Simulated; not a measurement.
**One shape, several levels: COS (SMILES O=C=S)**

We compute a comparison of 6 runs (HSE06/STO-3G, UPBE0/STO-3G, r2SCAN0/STO-3G, revPBE/STO-3G, UMP2/STO-3G, CCSDT/STO-3G) of COS. 

The calculation is run with an electronic-structure code.

### Step 1. The molecule

COS: 3 atoms, total charge 0, spin state singlet. SMILES: `O=C=S`. The start is not the relaxed shape.

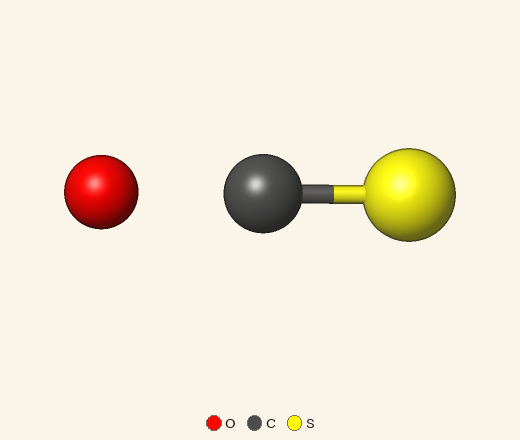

Viewed from a chosen angle; oxygen red, carbon dark grey, sulfur yellow.

### Step 2. The energy at HSE06/STO-3G (run 1)

run.yaml

```yaml
crystal:
  periodic: [false, false, false]
  atoms:
    - {symbol: O, position_ang: [1.334629, 0.990725, 0.842694]}
    - {symbol: C, position_ang: [0.096740, 0.071800, 0.061080]}
    - {symbol: S, position_ang: [-1.018720, -0.756210, -0.643230]}
basis:
  gaussian:
    orbitals: STO-3G
hamiltonian:
  xc: hse06
accuracy: high
```

The run is started by

```sh
$ dft run run.yaml --threads 1 --pin off --max-ram 3480MiB --events-out events.jsonl --progress --plain --runs-dir runs
```

Log:

```text
Warning: RAYON_NUM_THREADS=1 ignored (pool sized by the plan → 1); use --threads N
Functional definition: HSE06
  name "HSE06"
  parameter a = 0.25
  parameter omega = 0.11/bohr
  exchange = pbe_x - a*pbe_x_sr(omega) + a*exact_x_sr(omega)
  correlation = pbe_c
319 factors; integrals over basis functions are off by at most 2.4e-8 eV
53 factors; integrals over basis functions are off by at most 1.1e-9 eV
mean field evaluation 1: about -13740.4278 eV, gradient 3.6e1 eV
mean field evaluation 2: about -13589.2583 eV, gradient 1.3e2 eV
mean field evaluation 4: about -13736.7143 eV, gradient 4.7e1 eV
mean field evaluation 8: about -13746.2771 eV, gradient 6.4e-3 eV
mean field evaluation 16: about -13746.2297 eV, gradient 7.0e-8 eV
mean field -13746.22972526 eV, -505.1646248740 hartree, gradient 7.0e-8 eV, S^2 0.000000; 0 other end points of the search recorded, 0 dependent functions left out
reference -13746.22972635 eV, -505.1646249142 hartree; 15, 15 occupied and 4, 4 virtual orbitals, 319 factors
Total energy: -13746.22972635 eV, -505.1646249142 hartree
```

Run time: 0.56 s. Hardware: 1 thread of Intel Xeon 6975P-C (Granite Rapids), shared host.

### Step 3. A single-point energy at UPBE0/STO-3G (run 2)

molecule.yaml

```yaml
crystal:
  periodic: [false, false, false]
  atoms:
    - {symbol: O, position_ang: [1.334629, 0.990725, 0.842694]}
    - {symbol: C, position_ang: [0.096740, 0.071800, 0.061080]}
    - {symbol: S, position_ang: [-1.018720, -0.756210, -0.643230]}
basis:
  gaussian: {orbitals: STO-3G}
accuracy: high
magnetization: {spin_polarized: true, initial_magnetization: 0}
hamiltonian: {xc: {name: PBE0}}
```

The run is started by

```sh
$ dft run molecule.yaml --threads 1 --pin off --max-ram 3480MiB --events-out events.jsonl --progress --plain --runs-dir runs
```

Log:

```text
Warning: RAYON_NUM_THREADS=1 ignored (pool sized by the plan → 1); use --threads N
Functional definition: PBE0
  name "PBE0"
  parameter a = 0.25
  parameter kappa = 0.804
  parameter beta = 0.06672455060314922
  exchange = (1 - a)*pbe_x(kappa = kappa, mu = beta*pi^2/3) + a*exact_x
  correlation = pbe_c(beta = beta)
319 factors; integrals over basis functions are off by at most 2.4e-8 eV
mean field evaluation 1: about -13740.5005 eV, gradient 2.6e1 eV
mean field evaluation 2: about -13593.1339 eV, gradient 9.1e1 eV
mean field evaluation 4: about -13738.7227 eV, gradient 3.0e1 eV
mean field evaluation 8: about -13746.5242 eV, gradient 1.7e-1 eV
mean field evaluation 16: about -13746.1097 eV, gradient 2.4e0 eV
mean field -13746.52464948 eV, -505.1754631394 hartree, gradient 4.3e-8 eV, S^2 0.000000; 3 other end points of the search recorded, 0 dependent functions left out
reference -13746.52465030 eV, -505.1754631695 hartree; 15, 15 occupied and 4, 4 virtual orbitals, 319 factors
Total energy: -13746.52465030 eV, -505.1754631695 hartree
```

It took 0.8 s on 1 thread of Intel Xeon 6975P-C (Granite Rapids), shared host; peak memory 0.14 GiB.

Run 3 isn't shown in full; the table further down has it.

### Step 4. The energy at revPBE/STO-3G (run 4)

job.yaml

```yaml
crystal:
  periodic: [false, false, false]
  atoms:
    - {symbol: O, position_ang: [1.334629, 0.990725, 0.842694]}
    - {symbol: C, position_ang: [0.096740, 0.071800, 0.061080]}
    - {symbol: S, position_ang: [-1.018720, -0.756210, -0.643230]}
basis:
  gaussian:
    orbitals: STO-3G
accuracy: high
magnetization:
  spin_polarized: false
  initial_magnetization: 0
hamiltonian:
  xc: {name: revPBE}
```

The run is started by

```sh
$ dft run job.yaml --threads 1 --pin off --max-ram 3480MiB --events-out events.jsonl --progress --plain --runs-dir runs
```

Log:

```text
Warning: RAYON_NUM_THREADS=1 ignored (pool sized by the plan → 1); use --threads N
Functional definition: revPBE
  name "revPBE"
  parameter kappa = 1.245
  parameter beta = 0.06672455060314922
  exchange = pbe_x(kappa = kappa, mu = beta*pi^2/3)
  correlation = pbe_c(beta = beta)
319 factors; integrals over basis functions are off by at most 2.4e-8 eV
mean field evaluation 1: about -13746.1723 eV, gradient 3.5e1 eV
mean field evaluation 2: about -13585.2058 eV, gradient 1.2e2 eV
mean field evaluation 4: about -13738.7325 eV, gradient 5.3e1 eV
mean field evaluation 8: about -13751.7863 eV, gradient 3.1e-3 eV
mean field evaluation 16: about -13751.7019 eV, gradient 3.7e-8 eV
mean field -13751.70194521 eV, -505.3657252481 hartree, gradient 3.7e-8 eV, S^2 0.000000; 0 other end points of the search recorded, 0 dependent functions left out
reference -13751.70194657 eV, -505.3657252982 hartree; 15, 15 occupied and 4, 4 virtual orbitals, 319 factors
Total energy: -13751.70194657 eV, -505.3657252982 hartree
```

Run time: 0.42 s. Hardware: 1 thread of Intel Xeon 6975P-C (Granite Rapids), shared host.

Run 5 isn't shown in full; the table further down has it.

### Step 5. A single-point energy at CCSDT/STO-3G (run 6)

in.yaml

```yaml
crystal:
  periodic: [false, false, false]
  atoms:
    - {symbol: O, position_ang: [1.334629, 0.990725, 0.842694]}
    - {symbol: C, position_ang: [0.096740, 0.071800, 0.061080]}
    - {symbol: S, position_ang: [-1.018720, -0.756210, -0.643230]}
basis:
  gaussian:
    orbitals: STO-3G
correlation:
  method: ccsdt
  frozen_orbitals: {C: 1, O: 1, S: 5}
scf:
  omitted_lower_state_checks: [cluster_reference, increment]
accuracy: high
```

The run is started by

```sh
$ dft run in.yaml --threads 1 --pin off --max-ram 3480MiB --events-out events.jsonl --progress --plain --runs-dir runs
```

Log, cut to the lines that bear on the results:

```text
Warning: RAYON_NUM_THREADS=1 ignored (pool sized by the plan → 1); use --threads N
Functional definition: HF
  name "HF"
[...]
319 factors; integrals over basis functions are off by at most 2.4e-8 eV
[...]
mean field -13720.07769039 eV, -504.2035553190 hartree, gradient 3.0e-8 eV, S^2 0.000000; 0 other end points of the search recorded, 0 dependent functions left out; unrestricted orbitals would lower it
7 core orbitals not correlated: weight in the atoms' cores, before any rotation towards them, 1.000 or more for the frozen orbitals, at most 0.000 for the correlated occupied ones
reference -13720.07769039 eV, -504.2035553190 hartree; 8, 8 occupied and 4, 4 virtual orbitals, 319 factors
second order -4.67041047 eV of doubles, -0.00000000 eV of singles
cycle   1  -4.33694611 eV  change    3.3e-1 eV  update   2.1e-1
[...]
cycle  44  -6.38378833 eV  change   3.9e-10 eV  update  1.4e-10
Total energy: -13726.46147872 eV, -504.4381552130 hartree
Checks for a lower state left out: cluster_reference, increment
```

It took 0.28 s on 1 thread of Intel Xeon 6975P-C (Granite Rapids), shared host.

### Step 6. The series

| run | level | frozen core orbitals | energy (Eh) | wall time |
| --- | --- | --- | --- | --- |
| 1 | HSE06/STO-3G | – | -505.164625 | 0.56 s |
| 2 | UPBE0/STO-3G | – | -505.175463 | 0.8 s |
| 3 | r2SCAN0/STO-3G | – | -505.342884 | 0.96 s |
| 4 | revPBE/STO-3G | – | -505.365725 | 0.42 s |
| 5 | UMP2/STO-3G | 7 | -504.313017 | 1.1 s |
| 6 | CCSDT/STO-3G | 7 | -504.438155 | 0.28 s |

### Step 7. Summary of results

```
                                          quantity          value
                               run 6: total energy  -504.43816 Eh
run 6: correlation energy (7 core orbitals frozen)     -234.6 mEh
                              run 6: T1 diagnostic          0.096
```

Totals of different functionals can't be ranked against each other. Spin contamination: run 5 ⟨S²⟩ = 1.83. All runs together took 4.1 s, the longest 1.1 s.
